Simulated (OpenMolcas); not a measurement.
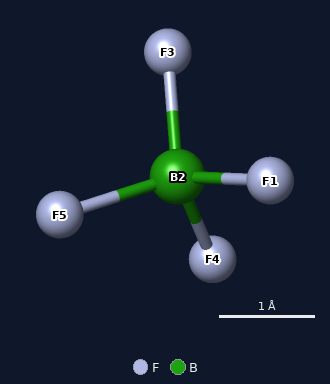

*The starting structure (ball-and-stick view, seen at a tilt; atoms are numbered from 1 in the order of the input).*

Bond lengths as drawn: B–F 1.41 Å.

**Run report: BF4 (charge −1), geometry relaxation (part 1 of 4)**

- system: BF4, charge −1, SMILES F[B-](F)(F)F
- method: CASSCF/ANO-R1, sfX2C (OpenMolcas 26.06)

The geometry comes from this level: PBE0-D4/def2-TZVPD.

## Log
```
--- Start Module: gateway ---

                                              &GATEWAY

                       available to each process: 1.9 GB of memory, 1 thread

++    Symmetry information:
      ---------------------

                    Character Table for C1

                             E
                    a        1  x, y, xy, Rz, z, xz, Ry, yz, Rx, I
--

++    Basis set information:
      ----------------------

      Basis set label: F.ANO-R...3S2P1D.

      Electronic valence basis set:
      ------------------
      Associated Effective Charge   9.000000 au
      Associated Actual Charge      9.000000 au
      Nuclear Model: Finite nucleus - Gaussian distribution
        Gaussian exponent, Xi/bohr**(-2):  5.35469E+08

      Shell  nPrim  nBasis  Cartesian Spherical Contaminant
         s      13       3        X
         p       8       2        X
         d       4       1                 X

      Basis set label: B.ANO-R...3S2P1D.

      Electronic valence basis set:
      ------------------
      Associated Effective Charge   5.000000 au
      Associated Actual Charge      5.000000 au
      Nuclear Model: Finite nucleus - Gaussian distribution
        Gaussian exponent, Xi/bohr**(-2):  7.11787E+08

      Shell  nPrim  nBasis  Cartesian Spherical Contaminant
         s      12       3        X
         p       7       2        X
         d       3       1                 X

      Basis set label: F.ANO-R...3S2P1D.

      Electronic valence basis set:
      ------------------
      Associated Effective Charge   9.000000 au
      Associated Actual Charge      9.000000 au
      Nuclear Model: Finite nucleus - Gaussian distribution
        Gaussian exponent, Xi/bohr**(-2):  5.35469E+08

      Shell  nPrim  nBasis  Cartesian Spherical Contaminant
         s      13       3        X
         p       8       2        X
         d       4       1                 X
--

++    Molecular structure info:
      -------------------------

                    ************************************************
                    **** Cartesian Coordinates / bohr, angstrom ****
                    ************************************************

     Center  Label                x              y              z                     x              y              z
        1      F1              -0.107903      -0.075967       2.653175             -0.057100      -0.040200       1.404000
        2      B2               0.000000       0.000000       0.000189              0.000000       0.000000       0.000100
        3      F3               1.793161      -1.759335      -0.863983              0.948900      -0.931000      -0.457200
        4      F4              -2.385779      -0.603012      -1.000988             -1.262500      -0.319100      -0.529700
        5      F5               0.700521       2.438314      -0.788394              0.370700       1.290300      -0.417200

                    ***************************************
                    *    InterNuclear Distances / bohr    *
                    ***************************************

               1 F1            2 B2            3 F3            4 F4            5 F5
    1 F1       0.000000
    2 B2       2.656266        0.000000
    3 F3       4.337992        2.656592        0.000000
    4 F4       4.338134        2.656675        4.338133        0.000000
    5 F5       4.338151        2.656683        4.338183        4.338215        0.000000

                    *******************************************
                    *    InterNuclear Distances / angstrom    *
                    *******************************************

               1 F1            2 B2            3 F3            4 F4            5 F5
    1 F1       0.000000
    2 B2       1.405636        0.000000
    3 F3       2.295567        1.405808        0.000000
    4 F4       2.295642        1.405852        2.295641        0.000000
    5 F5       2.295651        1.405856        2.295667        2.295684        0.000000

                    **************************************
                    *    Valence Bond Angles / degree    *
                    **************************************
                          Atom centers                 Phi
                      1 F1       2 B2       3 F3       109.47
                      1 F1       2 B2       4 F4       109.48
                      1 F1       2 B2       5 F5       109.48
                      3 F3       2 B2       4 F4       109.47
                      3 F3       2 B2       5 F5       109.47
                      4 F4       2 B2       5 F5       109.47
--

            Nuclear Potential Energy            179.78666902 au

--- Stop Module: gateway /rc=_RC_ALL_IS_WELL_ ---

>>> COPY step2.RasOrb step7.RasOrb

>>> EXPORT MOLCAS_MAXITER = 40

--- Start Module: seward ---

                                              &SEWARD

                       available to each process: 1.9 GB of memory, 1 thread

               SEWARD will generate:
                  Multipole Moment integrals up to order  2
                  Kinetic Energy integrals
                  Nuclear Attraction integrals (finite nuclei - Gaussian type)
                  One-Electron Hamiltonian integrals
                  Velocity integrals
                  Relativistic X2C integrals
                  Orbital angular momentum around ( -0.0000   0.0000  -0.0000 )
                  Velocity quadrupole around ( -0.0000   0.0000  -0.0000 )
                  Atomic mean-field integrals
                  Two-Electron Repulsion integrals

                   Integrals are discarded if absolute value <: 1.00E-14
                   Integral cutoff threshold is set to       <: 1.00E-16

            Nuclear Potential Energy            179.78666902 au

      Basis set specifications :
      Symmetry species         a
      Basis functions           70

--- Stop Module: seward /rc=_RC_ALL_IS_WELL_ ---
--- Module seward spent 3 seconds ---

--- Start Module: rasscf ---

                                              &RASSCF

                       available to each process: 1.9 GB of memory, 1 thread

      Header of the ONEINT file:
      --------------------------

      OrdInt status: non-squared

      Cartesian coordinates in angstrom:
      -----------------------------------------------------
      No.  Label        X            Y            Z
      -----------------------------------------------------
       1   F1        -0.05710000  -0.04020000   1.40400000
       2   B2         0.00000000   0.00000000   0.00010000
       3   F3         0.94890000  -0.93100000  -0.45720000
       4   F4        -1.26250000  -0.31910000  -0.52970000
       5   F5         0.37070000   1.29030000  -0.41720000
      -----------------------------------------------------
      Nuclear repulsion energy =  179.78666902

++    Wave function specifications:
      -----------------------------

      Number of closed shell electrons          32
      Number of electrons in active shells      10
      Max number of holes in RAS1 space          0
      Max nr of electrons in RAS3 space          0
      Number of inactive orbitals               16
      Number of active orbitals                 10
      Number of secondary orbitals              44
      Spin quantum number                      0.0
      State symmetry                             1
--

++    Orbital specifications:
      -----------------------

      Symmetry species                           1
                                                 a
      Frozen orbitals                            0
      Inactive orbitals                         16
      Active orbitals                           10
      RAS1 orbitals                              0
      RAS2 orbitals                             10
      RAS3 orbitals                              0
      Secondary orbitals                        44
      Deleted orbitals                           0
      Number of basis functions                 70
--

++    CI expansion specifications:
      ----------------------------

      Number of CSFs                         19404
      Number of spin combinations            31878
      Number of determinants                 63504
      Number of root(s) required                 1
      Root chosen for geometry opt.              1
      CI root used                               1

      highest root included in the CI            1
      max. size of the explicit Hamiltonian    200
--

++    Optimization specifications:
      ----------------------------

      RASSCF algorithm: Conventional
      Maximum number of macro iterations       200
      Maximum number of SX iterations          100
      Threshold for RASSCF energy            1.000E-08
      Threshold for max MO rotation          1.000E-01
      Threshold for max BLB element          1.000E-04
      Level shift parameter                  5.000E-01
      Make Quasi-Newton update
--

      The MO-coefficients are taken from the file:
      step7.RasOrb
      Title: RASSCF average (pseudo-natural) orbitals

      Total molecular charge   -1.00

      ************************************************************************************************************************
      *                                            Wave function control section                                             *
      ************************************************************************************************************************

                                         RASSCF iterations: Energy and convergence statistics
                                         ----------------------------------------------------

          iter iter root      energy       change     param      element    value   shift minimum  type update hh:mm:ss
 Nr of preliminary CI iterations:   5
        1   1    5    1  -423.36408278    0.00E+00  -4.92E-05   19  39 1 -2.54E-05   0.00   0.00    SX    NO    0:00:00
        2   1    5    1  -423.36408279   -4.56E-09   2.16E-05    9  47 1  5.35E-06   0.00   0.00    SX    NO    0:00:00
        3   1    4    1  -423.36408279   -5.81E-10  -1.71E-05   18  34 1  1.88E-06   0.00   0.00    SX    NO    0:00:00
        4   5    5    1  -423.36408357   -7.80E-07*  3.27E-05   20  33 1  1.95E-05   0.00   0.00    SX    NO    0:00:00
        5   1    5    1  -423.36408357   -2.81E-09  -2.04E-05    7  44 1 -7.86E-06   0.00   1.21    QN   YES    0:00:00
      Convergence after  5 iterations
        6   2    5    1  -423.36408357   -8.12E-10  -2.04E-05    9  47 1 -4.22E-06   0.00   1.21    QN   YES    0:00:00

      ************************************************************************************************************************
                                                      Wave function printout:
                       occupation of active orbitals, and spin coupling of open shells (u,d: Spin up or down)
      ************************************************************************************************************************

      Note: transformation to natural orbitals
      has been made, which may change the order of the CSFs.

      printout of CI-coefficients larger than  0.05 for root  1
      energy=    -423.364084
      conf/sym  1111111111     Coeff  Weight
             1  2222200000   0.98086 0.96208

      Natural orbitals and occupation numbers for root  1
      sym 1:   1.980696   1.988020   1.983401   1.986597   1.983877   0.021238   0.017494   0.009641   0.012543   0.016494

      ************************************************************************************************************************
      *                                                    Final results                                                     *
      ************************************************************************************************************************

++    Final optimization conditions:
      ------------------------------

      Average CI energy                            -423.36408357
      RASSCF energy for state  1                   -423.36408357
      Super-CI energy                                -0.00000000
      RASSCF energy change                            0.00000000
      Max change in MO coefficients              -4.490E-05
      Max non-diagonal density matrix element    -2.045E-05
      Maximum BLB matrix element                 -4.215E-06
      (orbital pair   9,  47 in symmetry   1)
      Norm of electronic gradient            1.084E-05
--

      Final state energy(ies):
      ------------------------

::    RASSCF root number  1 Total energy:   -423.36408357
      Von Neumann Entropy (Root   1) =  0.32513

      Mulliken population analysis for root number:  1
      -----------------------------------------------

++    Molecular charges:
      ------------------

      Mulliken charges per centre
      ---------------------------

                F1      B2      F3      F4      F5
      Total    9.3565  4.5784  9.3566  9.3786  9.3298

      N-E     -0.3565  0.4216 -0.3566 -0.3786 -0.3298

      Total electronic charge=   42.000000

      Total            charge=   -1.000000
--

      Expectation values of various properties for root number:  1
      -----------------------------------------------------------

++    Molecular properties:
      ---------------------

      Charge (e):
                      =   -1.0000
      Dipole Moment (debye):
      Origin of the operator (angstrom)=   -0.0000    0.0000   -0.0000
                   X=  1.1269E-01               Y=  1.0785E-01               Z=  1.0511E-02           Total=  1.5634E-01
      Center of Charge (angstrom)
                     X=   -0.02346113               Y=   -0.02245445               Z=   -0.00219757
      Quadrupole Moment (debye*angstrom):
      Origin of the operator (angstrom)=   -0.0000    0.0000   -0.0000
                  XX= -3.0830E+01              XY=  2.5004E-02              XZ= -8.3796E-02              YY= -3.0485E+01
                  YZ= -8.8366E-02              ZZ= -3.0700E+01
      In traceless form (debye*angstrom)
                  XX= -2.3814E-01              XY=  3.7506E-02              XZ= -1.2569E-01              YY=  2.7994E-01
                  YZ= -1.3255E-01              ZZ= -4.1805E-02
--

      LoProp population analysis for root number:  1
      -----------------------------------------------

++    LoProp analysis:
      ----------------

++    Static properties:
      ------------------

      LoProp Charges per center

                   F1       B2       F3       F4       F5
      Nuclear      9.0000   5.0000   9.0000   9.0000   9.0000
      Electronic  -9.3953  -4.4249  -9.3954  -9.4128  -9.3716

      Total       -0.3953   0.5751  -0.3954  -0.4128  -0.3716
--

      Natural Bond Order analysis for root number:  1

++    Natural Bond Order analysis
      ---------------------------
      Based on LoProp computed density
      -------------------------------------------------------------------------------------
      Atom A       Atom B       Bond Order
      -------------------------------------------------------------------------------------
      NBO located      1.000 non-bonded electrons on atom F1
      NBO located      1.006 non-bonded electrons on atom F1
      NBO located      1.005 non-bonded electrons on atom F1
      NBO located      0.993 non-bonded electrons on atom B2
      NBO located      1.000 non-bonded electrons on atom F3
      NBO located      1.000 non-bonded electrons on atom F4
      NBO located      1.016 non-bonded electrons on atom F4
      NBO located      1.000 non-bonded electrons on atom F5
      NBO located      1.006 non-bonded electrons on atom F5
      The remaining   13.575 electrons are to be considered as diffuse
--

--

      Average orbitals are written to the RASORB file
      Natural orbitals for root   1 are written to the RASORB.1 file
      Spin density orbitals for root   1 are written to the SPDORB.1 file

--- Stop Module: rasscf /rc=_RC_ALL_IS_WELL_ ---
--- Module rasscf spent 2 seconds ---

--- Start Module: slapaf ---

                                              &SLAPAF

                       available to each process: 1.9 GB of memory, 1 thread

--- Stop Module: slapaf /rc=_RC_INVOKED_OTHER_MODULE_ ---

--- Start Module: alaska ---

                                              &ALASKA

                       available to each process: 1.9 GB of memory, 1 thread

                     Threshold for contributions to the gradient: 1.000E-07

                    ********************************************
                    * Symmetry Adapted Cartesian Displacements *
                    ********************************************

           Irreducible representation : a
           Basis function(s) of irrep: x, y, xy, Rz, z, xz, Ry, yz, Rx, I
```

Run time: the OpenMolcas run behind this (5 atoms in its input) needed 1.8 min on one thread of Intel Xeon 6975P-C (Granite Rapids). The command was `pymolcas step7.inp > step7.log`. The host was shared with other jobs, which can slow a run.
